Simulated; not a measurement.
# CdHg3O4: a trial structure relaxed, part 2 of 3

Aim: relax a trial structure of CdHg3O4 and see where it ends.

DFT PBE, scalar-relativistic, plane waves, PAW. Earlier steps stand in the parts before.

## Step 3: Coarse relaxation

File input.yaml:

```yaml
crystal:
  lattice:
    - [-2.6046204, 2.6046204, 5.20924081]
    - [2.6046204, -2.6046204, 5.20924081]
    - [2.6046204, 2.6046204, -5.20924081]
  atoms:
    - { symbol: Cd, position: [0.0, 0.0, 0.0] }
    - { symbol: Hg, position: [0.75, 0.25, 0.5] }
    - { symbol: Hg, position: [0.25, 0.75, 0.5] }
    - { symbol: Hg, position: [0.5, 0.5, 0.0] }
    - { symbol: O, position: [0.5, 0.0, 0.5] }
    - { symbol: O, position: [0.0, 0.5, 0.5] }
    - { symbol: O, position: [0.25, 0.25, 0.0] }
    - { symbol: O, position: [0.75, 0.75, 0.0] }
basis:
  ecutwfc: 420
kpoints:
  mp_grid: { grid: [6, 6, 6] }
hamiltonian:
  xc: pbe
scf:
  occupations: { method: gaussian, width: 0.1 }
  lower_state_search: "off"
output:
  forces: true
  stress: true
  eigenvalues: true
relax:
  adjacent_minimum: "off"
  f_tol: 0.04
  max_steps: 70
  cell: { stress_tol: 0.4 }
```

Launch:

```
$ dft run input.yaml --threads 1 --pin off --max-ram 2560MiB --backend cpu --events-out ev --progress --plain --runs-dir out
```

Standard output:

```text
Warning: RAYON_NUM_THREADS=1 ignored (pool sized by the plan → 1); use --threads N
Engine: dft, x86_64-unknown-linux-gnu
Pseudopotentials: kind: paw
Pseudopotential: Cd, paw, valence charge 20, recommended cutoff 420 eV (normal), Cd.paw
Pseudopotential: Hg, paw, valence charge 20, recommended cutoff 420 eV (normal), Hg.paw
Pseudopotential: O, paw, valence charge 6, recommended cutoff 420 eV (normal), O.paw
Functional definition: PBE
  parameter kappa = 0.804
  parameter beta = 0.06672455060314922
  exchange = pbe_x(kappa = kappa, mu = beta*pi^2/3)
  correlation = pbe_c(beta = beta)
Crystal: 8 atoms, lattice volume = 141.359 Å³
Basis set: ecut = 420 eV, 2793 PW (Γ), exchange–correlation on 90×90×90 points (8 copies of the dense FFT grid, shifted against one another)
Bands: 63, of which v1, the nominal top of the filled ones, is band 52 counted from 1 (51 counted from 0)
Symmetry: 16 space group operations
Space group: I4/mmm (ITA 139), of the structure as read, at distance tolerance 5.2e-5 Å
k-points: 30 of 216
Non-local potential: Cd, projectors of the file, l = 0: 3, l = 1: 2, l = 2: 2, l = 3: 1
Non-local potential: Hg, projectors of the file, l = 0: 3, l = 1: 2, l = 2: 2, l = 3: 1
Non-local potential: O, projectors of the file, l = 0: 2, l = 1: 2, l = 2: 1
PAW form: soft (Blöchl's): semilocal exchange-correlation on the pseudo side does not see the compensation charge
PAW one-centre angular grid: Cd, 590 points (default); XC on 64 Gauss nodes
PAW one-centre angular grid: Hg, 590 points (default); XC on 64 Gauss nodes
PAW one-centre angular grid: O, 110 points (default); XC on 64 Gauss nodes
Initial density: superposition of atomic densities (neutral atoms: chi_scale 0, normalization atom), corrected by the library's trained network
Initial wavefunctions: pseudopotential atomic-orbital guess
Functional: x = pbe(κ = 0.804, μ = 0.2195149727645171), c = pbe(β = 0.06672455060314922)
SCF iter   1: F=—  HF=-51956.101578 eV  |F-HF|=—  |Δ(HF+E_count)|=         —  Δρ=1.84e-3  dr2=5.08e-3  ethr=1.77e-3  ⟨swp⟩=5.1  Hψ=6182  notcnv=0  defer=26
preconditioner: auto → LDOS  [metal: Δε(μ)=0.013 eV  Ē_g=11.088 eV  σ=0.100 eV  W_gap=0.08  n_scr=36 (ndim 8)  ℏωp=26.5 eV  f_vac=0.026  D(μ)=2.24/eV (n_scr^D=10)  β→1.0]
SCF iter   2: F=—  HF=-51956.104549 eV  |F-HF|=—  |Δ(HF+E_count)|=   2.97e-3  Δρ=1.03e-3  dr2=1.27e-3  ethr=4.89e-6  ⟨swp⟩=2.0  Hψ=3274  notcnv=0  defer=41
SCF iter   3: F=—  HF=-51956.104365 eV  |F-HF|=—  |Δ(HF+E_count)|=   1.85e-4  Δρ=3.60e-4  dr2=1.85e-4  ethr=1.22e-6  ⟨swp⟩=2.0  Hψ=2809  notcnv=0  defer=41
SCF iter   4: F=—  HF=-51956.104334 eV  |F-HF|=—  |Δ(HF+E_count)|=   3.10e-5  Δρ=8.74e-5  dr2=1.21e-5  ethr=1.78e-7  ⟨swp⟩=2.0  Hψ=3174  notcnv=0  defer=41
SCF iter   5: F=—  HF=-51956.104387 eV  |F-HF|=—  |Δ(HF+E_count)|=   5.32e-5  Δρ=1.66e-5  dr2=2.32e-7  ethr=1.17e-8  ⟨swp⟩=2.0  Hψ=2654  notcnv=0  defer=41
SCF iter   6: F=-51956.104387 eV  HF=-51956.104387 eV  |F-HF|=2.41e-8  |Δ(HF+E_count)|=   3.56e-8  Δρ=6.15e-6  dr2=3.49e-8  ethr=9.62e-11  ⟨swp⟩=9.2  Hψ=7815  notcnv=0
SCF 1 converged in 6 iterations: F = -51956.104387 eV  dr2 = 3.49e-8
relax step   1: F+E_penalty+E_count = -51956.10438703 eV  Δ(F+E_penalty+E_count) = +0.000e0 eV  max|allowed force component| = 2.173e-1 eV/Å  Δτ_max = 0.0000 Å  P = -13.584 GPa  Ω = 141.359 Å³  (6 SCF iters, dr2 threshold 1.00e-7 eV, accepted)
Crystal: 8 atoms, lattice volume = 121.747 Å³
Basis set: ecut = 420 eV, 2405 PW (Γ), exchange–correlation on 90×90×90 points (8 copies of the dense FFT grid, shifted against one another)
Initial density: handed on by an earlier stage of this run
Initial wavefunctions: those handed on with the density
iter 1 solved again at ethr=7.44e-5 eV; its pass at ethr=3.10e-3 eV (dr2=7.74e-2 eV) is discarded
SCF iter   1: F=—  HF=-51957.370175 eV  |F-HF|=—  |Δ(HF+E_count)|=         —  Δρ=8.31e-3  dr2=7.38e-2  ethr=7.44e-5  ⟨swp⟩=1.6  Hψ=7894  notcnv=0
preconditioner: auto → Kerker (q_TF=auto, 2.658 Å⁻¹)  [metal: Δε(μ)=0.007 eV  Ē_g=11.963 eV  σ=0.100 eV  W_gap=0.04  n_scr=36 (ndim 8)  ℏωp=28.6 eV  f_vac=0.001  D(μ)=2.04/eV (n_scr^D=10)]
SCF iter   2: F=—  HF=-51957.355896 eV  |F-HF|=—  |Δ(HF+E_count)|=   1.43e-2  Δρ=4.87e-3  dr2=3.02e-2  ethr=7.10e-5  ⟨swp⟩=2.0  Hψ=2038  notcnv=0
SCF iter   3: F=—  HF=-51957.347362 eV  |F-HF|=—  |Δ(HF+E_count)|=   8.53e-3  Δρ=1.12e-3  dr2=3.80e-3  ethr=2.90e-5  ⟨swp⟩=2.4  Hψ=2851  notcnv=0
SCF iter   4: F=—  HF=-51957.346705 eV  |F-HF|=—  |Δ(HF+E_count)|=   6.57e-4  Δρ=5.18e-4  dr2=5.94e-4  ethr=3.66e-6  ⟨swp⟩=2.0  Hψ=2693  notcnv=0
SCF iter   5: F=—  HF=-51957.346702 eV  |F-HF|=—  |Δ(HF+E_count)|=   2.96e-6  Δρ=1.52e-4  dr2=6.41e-5  ethr=5.71e-7  ⟨swp⟩=2.0  Hψ=3132  notcnv=0
SCF iter   6: F=—  HF=-51957.346689 eV  |F-HF|=—  |Δ(HF+E_count)|=   1.23e-5  Δρ=5.99e-5  dr2=7.47e-6  ethr=6.17e-8  ⟨swp⟩=2.0  Hψ=2575  notcnv=0
SCF iter   7: F=-51957.346690 eV  HF=-51957.346690 eV  |F-HF|=1.60e-8  |Δ(HF+E_count)|=   6.53e-7  Δρ=2.24e-5  dr2=7.63e-7  ethr=7.69e-10  ⟨swp⟩=7.2  Hψ=8152  notcnv=0
SCF 2 converged in 7 iterations: F = -51957.346690 eV  dr2 = 7.63e-7
relax step   2: F+E_penalty+E_count = -51957.34669000 eV  Δ(F+E_penalty+E_count) = -1.242e0 eV  max|allowed force component| = 2.591e-1 eV/Å  Δτ_max = 0.0250 Å  P = -4.083 GPa  Ω = 121.747 Å³  energy of the carried Pulay correction = +5.208e-2 eV  (7 SCF iters, dr2 threshold 8.00e-7 eV, accepted)
Crystal: 8 atoms, lattice volume = 114.686 Å³
Basis set: ecut = 420 eV, 2221 PW (Γ), exchange–correlation on 90×90×90 points (8 copies of the dense FFT grid, shifted against one another)
iter 1 solved again at ethr=2.65e-5 eV; its pass at ethr=3.10e-3 eV (dr2=2.76e-2 eV) is discarded
SCF iter   1: F=—  HF=-51957.441800 eV  |F-HF|=—  |Δ(HF+E_count)|=         —  Δρ=6.18e-3  dr2=2.69e-2  ethr=2.65e-5  ⟨swp⟩=1.9  Hψ=7863  notcnv=0
preconditioner: auto → Kerker (q_TF=auto, 2.684 Å⁻¹)  [metal: Δε(μ)=0.028 eV  Ē_g=12.310 eV  σ=0.100 eV  W_gap=0.15  n_scr=36 (ndim 8)  ℏωp=29.4 eV  f_vac=0.000  D(μ)=2.07/eV (n_scr^D=10)]
SCF iter   2: F=—  HF=-51957.435934 eV  |F-HF|=—  |Δ(HF+E_count)|=   5.87e-3  Δρ=3.19e-3  dr2=9.27e-3  ethr=2.59e-5  ⟨swp⟩=1.0  Hψ=1900  notcnv=0  defer=1
SCF iter   3: F=—  HF=-51957.433442 eV  |F-HF|=—  |Δ(HF+E_count)|=   2.49e-3  Δρ=6.67e-4  dr2=1.12e-3  ethr=8.91e-6  ⟨swp⟩=2.2  Hψ=2964  notcnv=0  defer=1
SCF iter   4: F=—  HF=-51957.433206 eV  |F-HF|=—  |Δ(HF+E_count)|=   2.36e-4  Δρ=2.73e-4  dr2=1.63e-4  ethr=1.08e-6  ⟨swp⟩=2.0  Hψ=2748  notcnv=0  defer=1
SCF iter   5: F=—  HF=-51957.433234 eV  |F-HF|=—  |Δ(HF+E_count)|=   2.84e-5  Δρ=9.94e-5  dr2=2.12e-5  ethr=1.56e-7  ⟨swp⟩=2.0  Hψ=3310  notcnv=0  defer=1
SCF iter   6: F=—  HF=-51957.433230 eV  |F-HF|=—  |Δ(HF+E_count)|=   4.12e-6  Δρ=3.28e-5  dr2=2.29e-6  ethr=2.04e-8  ⟨swp⟩=2.0  Hψ=2780  notcnv=0  defer=1
SCF iter   7: F=-51957.433230 eV  HF=-51957.433230 eV  |F-HF|=1.05e-8  |Δ(HF+E_count)|=   1.41e-7  Δρ=1.07e-5  dr2=1.83e-7  ethr=7.69e-10  ⟨swp⟩=6.2  Hψ=6929  notcnv=0
SCF 3 converged in 7 iterations: F = -51957.433230 eV  dr2 = 1.83e-7
relax step   3: F+E_penalty+E_count = -51957.43322993 eV  Δ(F+E_penalty+E_count) = -8.654e-2 eV  max|allowed force component| = 1.081e-1 eV/Å  Δτ_max = 0.0566 Å  P = +2.451 GPa  Ω = 114.686 Å³  energy of the carried Pulay correction = +7.279e-2 eV  (7 SCF iters, dr2 threshold 8.00e-7 eV, accepted)
[... 11 lines left out ...]
relax step   4: F+E_penalty+E_count = -51957.44631156 eV  Δ(F+E_penalty+E_count) = -1.308e-2 eV  max|allowed force component| = 8.405e-2 eV/Å  Δτ_max = 0.0098 Å  P = +0.040 GPa  Ω = 117.009 Å³  energy of the carried Pulay correction = +6.585e-2 eV  (6 SCF iters, dr2 threshold 8.00e-7 eV, accepted)
[... 12 lines left out ...]
relax step   5: F+E_penalty+E_count = -51957.44979814 eV  Δ(F+E_penalty+E_count) = -3.487e-3 eV  max|allowed force component| = 5.286e-2 eV/Å  Δτ_max = 0.0130 Å  P = +0.037 GPa  Ω = 117.030 Å³  energy of the carried Pulay correction = +6.579e-2 eV  (6 SCF iters, dr2 threshold 6.61e-7 eV, accepted)
[... 12 lines left out ...]
relax step   6: F+E_penalty+E_count = -51957.45996655 eV  Δ(F+E_penalty+E_count) = -1.017e-2 eV  max|allowed force component| = 6.452e-2 eV/Å  Δτ_max = 0.0647 Å  P = +0.295 GPa  Ω = 117.099 Å³  energy of the carried Pulay correction = +6.558e-2 eV  (7 SCF iters, dr2 threshold 7.11e-7 eV, accepted)
[... 12 lines left out ...]
relax step   7: F+E_penalty+E_count = -51957.46083249 eV  Δ(F+E_penalty+E_count) = -8.659e-4 eV  max|allowed force component| = 1.174e-2 eV/Å  Δτ_max = 0.0159 Å  P = +0.014 GPa  Ω = 117.465 Å³  energy of the carried Pulay correction = +6.450e-2 eV  (6 SCF iters, dr2 threshold 8.00e-7 eV, accepted)
[... 11 lines left out ...]
relax step   8: F+E_penalty+E_count = -51957.43443242 eV  Δ(F+E_penalty+E_count) = +2.640e-2 eV  max|allowed force component| = 1.115e-2 eV/Å  Δτ_max = 0.0000 Å  P = -0.387 GPa  Ω = 117.465 Å³  stress off target by 4.16e-1 GPa  SCF on the basis re-selected at this cell (its energy is not comparable with the rows above)  (6 SCF iters)
[... 13 lines left out ...]
relax step   9: F+E_penalty+E_count = -51957.43613112 eV  Δ(F+E_penalty+E_count) = -1.699e-3 eV  max|allowed force component| = 1.782e-3 eV/Å  Δτ_max = 0.0017 Å  P = -0.011 GPa  Ω = 117.060 Å³  energy of the carried Pulay correction = +1.162e-3 eV  (6 SCF iters, dr2 threshold 4.32e-7 eV, accepted)
iter 1 solved again at ethr=9.85e-8 eV; its pass at ethr=3.10e-3 eV (dr2=1.02e-4 eV) is discarded
SCF iter   1: F=—  HF=-51957.434871 eV  |F-HF|=—  |Δ(HF+E_count)|=         —  Δρ=3.01e-5  dr2=1.72e-7  ethr=9.85e-8  ⟨swp⟩=3.0  Hψ=10582  notcnv=0
preconditioner: auto → Resta (q_TF=auto, 2.675 Å⁻¹)  ε∞=6.7  [insulator: Δε(μ)=0.146 eV  Ē_g=12.166 eV  σ=0.100 eV  W_gap=0.53  n_scr=36 (ndim 8)  ℏωp=29.1 eV  f_vac=0.002  D(μ)=0.88/eV (n_scr^D=0)  ε∞_Penn≈6.7]
SCF iter   2: F=—  HF=-51957.434855 eV  |F-HF|=—  |Δ(HF+E_count)|=   1.63e-5  Δρ=1.45e-5  dr2=3.06e-8  ethr=1.65e-10  ⟨swp⟩=2.0  Hψ=2971  notcnv=0
iter 3 did not close the SCF: its close was put off for the readings that it lacked (scf_convergence_deferred on its scf_iter line)
SCF iter   3: F=-51957.434855 eV  HF=-51957.434855 eV  |F-HF|=2.33e-9  |Δ(HF+E_count)|=   8.32e-8  Δρ=2.46e-6  dr2=1.49e-9  ethr=2.94e-11  ⟨swp⟩=2.0  Hψ=2970  notcnv=0
iter 4 did not close the SCF: its close was put off for the readings that it lacked (scf_convergence_deferred on its scf_iter line)
SCF iter   4: F=-51957.434855 eV  HF=-51957.434855 eV  |F-HF|=1.46e-11  |Δ(HF+E_count)|=   2.81e-9  Δρ=1.55e-7  dr2=1.55e-11  ethr=1.43e-12  ⟨swp⟩=2.0  Hψ=2969  notcnv=0
iter 5 did not close the SCF: its close was put off for the readings that it lacked (scf_convergence_deferred on its scf_iter line)
SCF iter   5: F=-51957.434855 eV  HF=-51957.434855 eV  |F-HF|=3.64e-11  |Δ(HF+E_count)|=  1.46e-11  Δρ=3.91e-8  dr2=2.02e-12  ethr=1.00e-12  ⟨swp⟩=1.0  Hψ=1890  notcnv=0
iter 6 did not close the SCF: its close was put off for the readings that it lacked (scf_convergence_deferred on its scf_iter line)
SCF iter   6: F=-51957.434855 eV  HF=-51957.434855 eV  |F-HF|=0.00e0  |Δ(HF+E_count)|=  1.46e-11  Δρ=1.30e-8  dr2=3.73e-13  ethr=1.00e-12  ⟨swp⟩=1.0  Hψ=1890  notcnv=0
SCF iter   7: F=-51957.434855 eV  HF=-51957.434855 eV  |F-HF|=0.00e0  |Δ(HF+E_count)|=    0.00e0  Δρ=5.77e-9  dr2=2.98e-14  ethr=1.00e-12  ⟨swp⟩=1.2  Hψ=3967  notcnv=0
SCF 10 converged in 7 iterations: F = -51957.434855 eV  dr2 = 2.98e-14
relax step  10: F+E_penalty+E_count = -51957.43485470 eV  Δ(F+E_penalty+E_count) = +1.276e-3 eV  max|allowed force component| = 1.845e-3 eV/Å  Δτ_max = 0.0000 Å  P = -0.022 GPa  Ω = 117.060 Å³  stress off target by 2.31e-2 GPa  SCF on the basis re-selected at this cell (its energy is not comparable with the rows above)  (7 SCF iters)
basis re-selected at this cell: Δ(F+E_penalty+E_count) = +1.276e-3 eV, ΔP = -0.011 GPa vs the last step (what re-selecting the basis moved, of the pressure what is left beyond the Pulay correction that the steps carried, after the strain that the cell walked since its last selection, with what the two solves' SCF thresholds leave and, on support functions, any second-order correction that the steps lacked; it is no measure of the basis error at this ecutwfc). This SCF's stress stands 2.31e-2 GPa from its target on what of the cell is left free (relax.cell.stress_tol is 4.00e-1 GPa) and its largest allowed force component is 1.84e-3 eV/Å (relax.f_tol is 4.00e-2 eV/Å): within both
SCF converged after 7 iterations
Free energy (F): -51957.434855 eV
Harris-Foulkes:  -51957.434855 eV  (|F-HF|=0.00e0)
Internal energy: -51957.430452 eV  (E = F + TS)
E sigma→0 (E₀):  -51957.432654 eV
Entropy (-TS):   -0.004402 eV (-0.550 meV/atom)
Fermi energy:    12.375613 eV
--- Per-component energies (eV) ---
  E_band       = -1508.445579
  E_kinetic    = 3000.570899
  E_local      = -11301.663729  (includes V_loc(G=0)·N_el)
  E_nonlocal   = 454.614830
  E_hartree    = 4859.274949
  E_xc         = -1126.142202
  E_vxc        = -1375.985602  (∫ρ·V_xc dr)
  E_paw        = -34548.649794  (= ΣΔE_a)
  E_vpaw       = -2004.543890  (= ΣTr[D̂ρ^β])
  E_aug_tail   = 0.012006  (compensation charges beyond the density's cutoff)
  E_ewald      = -13295.447410
  E_smearing   = -0.004402  (= −TS)
  E_closure    = -0.000000  (closes the sum)
  Σ components = -51957.434855   (vs F -51957.434855, Δ=0.00e0)
--- Forces (eV/Å), atoms counted from 1 ---
  atom   1  Cd    -0.00000000     0.00000000    -0.00000000
  atom   2  Hg     0.00000000    -0.00000000     0.00000000
  atom   3  Hg    -0.00000000    -0.00000000    -0.00000000
  atom   4  Hg     0.00000000    -0.00000000    -0.00000000
  atom   5  O     -0.00000000     0.00000000    -0.00000000
  atom   6  O      0.00000000    -0.00000000    -0.00000000
  atom   7  O      0.00000000     0.00000000     0.00184491
  atom   8  O     -0.00000000     0.00000000    -0.00184491
  max |Σ_I F_I| component: 8.13e-19 eV/Å
--- Stress (GPa, compression-positive) ---
       -0.020949      -0.000000       0.000000
       -0.000000      -0.020949      -0.000000
        0.000000      -0.000000      -0.023094
  P = ⅓ Tr σ = -0.0217 GPa (-0.217 kbar)
--- Band table (eV; the first three rows and the last of 30) ---
  k-point 0: bands = ["-101.1125", "-100.8985", "-100.8982", "-88.3776", "-49.6174", "-49.6120", "-49.6120", "-49.4731", "-49.4731", "-49.4660", "-49.4141", "-49.4141", "-49.4058", "-49.4058", "-49.3989", "-49.3979", "-5.1362", "-4.6306", "-4.5833", "-4.4769", "5.4012", "5.4714", "5.4714", "5.4979", "5.9208", "6.3977", "6.5431", "6.5431", "6.5437", "6.6572", "6.6572", "6.8754", "7.0590", "7.2826", "7.3661", "7.3661", "7.4511", "7.4691", "7.5893", "7.7079", "8.3151", "9.0978", "9.0978", "9.2651", "9.2651", "9.8167", "9.8194", "9.8194", "10.3034", "10.4873", "10.5177", "10.5177", "10.7523", "13.3349", "15.3059", "16.5829", "19.0429", "20.4320", "20.4320", "20.6511", "20.6511", "21.5645", "21.8924"]
  k-point 1: bands = ["-101.1125", "-100.8984", "-100.8982", "-88.3776", "-49.6174", "-49.6121", "-49.6120", "-49.4732", "-49.4731", "-49.4660", "-49.4143", "-49.4119", "-49.4081", "-49.4057", "-49.3988", "-49.3980", "-5.0232", "-4.5763", "-4.5661", "-4.4638", "5.3532", "5.3695", "5.4424", "5.4556", "5.6351", "6.1176", "6.4006", "6.4361", "6.4524", "6.5438", "6.6251", "6.7976", "6.8367", "6.8819", "7.0018", "7.1450", "7.2267", "7.3033", "7.3143", "7.5006", "8.6792", "8.6796", "8.7104", "9.0832", "9.5120", "9.9885", "10.0991", "10.5288", "10.7768", "10.8984", "11.0368", "11.2192", "12.2398", "14.3010", "15.7256", "16.9880", "18.6327", "18.9581", "19.4753", "20.8969", "20.9931", "21.7876", "22.7812"]
  k-point 2: bands = ["-101.1125", "-100.8984", "-100.8983", "-88.3776", "-49.6174", "-49.6121", "-49.6120", "-49.4732", "-49.4732", "-49.4660", "-49.4146", "-49.4127", "-49.4074", "-49.4053", "-49.3986", "-49.3983", "-4.7627", "-4.5314", "-4.4865", "-4.4375", "5.0403", "5.0810", "5.2275", "5.2603", "5.3894", "5.6198", "5.9574", "5.9972", "6.0220", "6.1629", "6.2395", "6.3490", "6.5462", "6.6477", "6.9001", "6.9029", "7.2263", "7.2473", "7.3610", "7.4214", "8.4299", "8.5432", "8.8389", "9.1922", "9.6245", "10.6782", "11.1810", "11.6146", "11.6223", "11.7858", "11.9602", "12.0102", "14.1845", "15.9900", "16.6239", "16.9727", "17.0987", "17.8236", "19.1813", "19.6701", "22.0055", "22.2292", "22.3201"]
  k-point 29: bands = ["-101.1125", "-100.8985", "-100.8982", "-88.3776", "-49.6173", "-49.6121", "-49.6121", "-49.4732", "-49.4732", "-49.4659", "-49.4141", "-49.4141", "-49.4059", "-49.4059", "-49.3991", "-49.3979", "-4.8890", "-4.7911", "-4.6239", "-4.5360", "5.4238", "5.4317", "5.4338", "5.4338", "5.9233", "6.2586", "6.3830", "6.5168", "6.5168", "6.9010", "7.0339", "7.0888", "7.0888", "7.3279", "7.3496", "7.3496", "7.3782", "7.5425", "7.7077", "7.7497", "8.0881", "8.0881", "8.9402", "9.1616", "9.5847", "9.5847", "9.9735", "10.0695", "10.2643", "10.2643", "10.3934", "10.3934", "13.0802", "13.3563", "13.9628", "15.5495", "19.7857", "19.7857", "20.8269", "21.1191", "23.6109", "23.6109", "23.7004"]
--- Relaxed structure (8 steps of the walk, 8 accepted, 2 SCFs on fresh bases) ---
  F+E_penalty+E_count = -51957.43485470 eV   max|allowed force component| = 1.845e-3 eV/Å   (the final SCF, on the basis selected at the relaxed cell)
  cell:  # Å, volume = 117.0603 Å³
    - [-2.4031717356876707, 2.4031717356876707, 5.0673385617076425]
    - [2.4031717356876707, -2.4031717356876707, 5.0673385617076425]
    - [2.4031717356876707, 2.4031717356876707, -5.0673385617076425]
  atoms:
    - { symbol: Cd, position: [-6.243916601460424e-20, -6.243916601461497e-20, -8.001422581250829e-33] }
    - { symbol: Hg, position: [0.75, 0.25, 0.49999999999999994] }
    - { symbol: Hg, position: [0.25, 0.75, 0.49999999999999994] }
    - { symbol: Hg, position: [0.5, 0.5, -2.2982963497928994e-34] }
    - { symbol: O, position: [0.49999999999999994, -6.243916601460629e-20, 0.49999999999999994] }
    - { symbol: O, position: [-6.24391660146072e-20, 0.49999999999999994, 0.49999999999999994] }
    - { symbol: O, position: [0.2351387797580389, 0.2351387797580389, 3.495977197842935e-33] }
    - { symbol: O, position: [0.764861220241961, 0.764861220241961, 3.599818440882306e-33] }
```

Run time: 5.1 min. Hardware: 1 thread of Intel Xeon at 2.50GHz (Skylake/Cascade Lake), shared host; peak memory 0.58 GiB.

Step by step:

```
step  E - E(step 1) (eV/cell)  largest force component (eV/Å)  pressure (GPa)  volume (Å³)
   1                   0.0000                          0.2173          -13.58       141.36
   2                  -1.2423                          0.2591           -4.08       121.75
   3                  -1.3288                          0.1081            2.45       114.69
   4                  -1.3419                          0.0841            0.04       117.01
   5                  -1.3454                          0.0529            0.04       117.03
   6                  -1.3556                          0.0645            0.29       117.10
   7                  -1.3564                          0.0117            0.01       117.46
   8                  -1.3300                          0.0111           -0.39       117.46
   9                  -1.3317                          0.0018           -0.01       117.06
  10                  -1.3305                          0.0018           -0.02       117.06
```

Step 1 is the start. Steps 8, 10 each repeat the geometry before them on a plane-wave basis chosen anew, so the energy can jump there without any move.

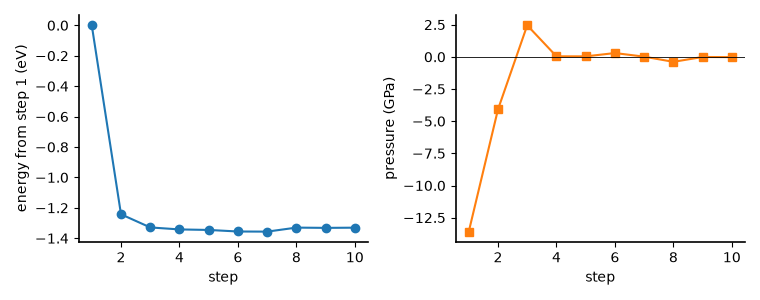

Energy and pressure along the relaxation.

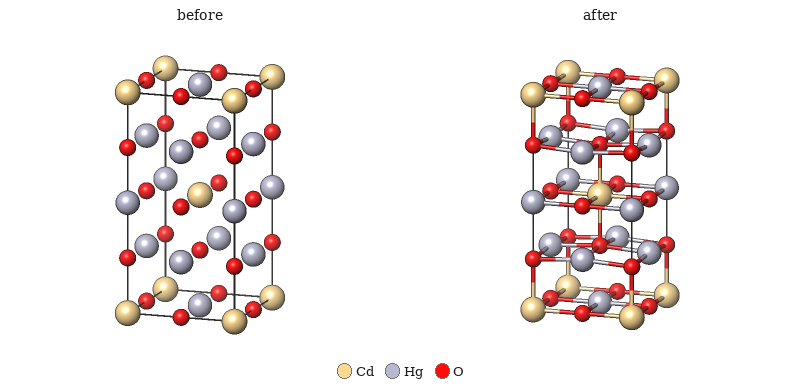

Before and after, at one scale.

Lengths and angles in the start's conventional setting:

|  | before | after | change |
| --- | --- | --- | --- |
| a (Å) | 5.209 | 4.806 | -7.7 % |
| b (Å) | 5.209 | 4.806 | -7.7 % |
| c (Å) | 10.418 | 10.135 | -2.7 % |
| volume (Å³/atom) | 17.67 | 14.63 | -17.2 % |
| shortest distance (Å) | 2.605 | 2.383 | -8.5 % |
| space group (0.01 Å) | I4/mmm | I4/mmm | same |

The run keeps the 16 symmetry operations of the start, so it could not have lowered the symmetry.

(Part 2 of 3 ends here.)
